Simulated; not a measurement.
# HfN/BP/ZrN, plane by plane

A film of BP between HfN and ZrN, with empty space beyond the electrodes. The atoms were relaxed with PBE.

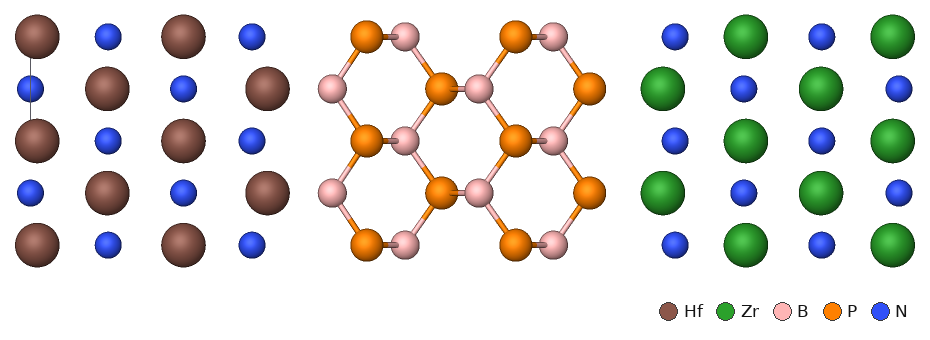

BP has the zinc-blende structure here. Left to right the picture shows four planes of HfN, eight planes that each hold B or P, and four planes of ZrN. From its first to its last plane the BP film measures 7.92 Å. Next to it the electrodes' nearest planes stand 2.23 Å away on the left and 2.44 Å on the right. To share one net in the plane, the materials are stretched (+) or compressed (−) along the interface: BP by −0.4 % and ZrN by −1.5 %.

```
plane         atoms  distance to the next (Å)
    1  1 N and 1 Hf                      2.27
    2  1 N and 1 Hf                      2.33
    3  1 N and 1 Hf                      2.34
    4  1 N and 1 Hf                      2.23
    5           1 B                      1.06
    6           1 P                      1.18
    7           1 B                      1.13
    8           1 P                      1.15
    9           1 B                      1.13
   10           1 P                      1.16
   11           1 B                      1.12
   12           1 P                      2.44
   13  1 N and 1 Zr                      2.33
   14  1 N and 1 Zr                      2.35
   15  1 N and 1 Zr                      2.29
   16  1 N and 1 Zr
```

Run time: 4.5 min on 4 threads of Arm Neoverse V1, shared host (relaxation of atoms, PBE, HfZrBPN2, 24 atoms, k-mesh 8×8×1, cutoff 420 eV).
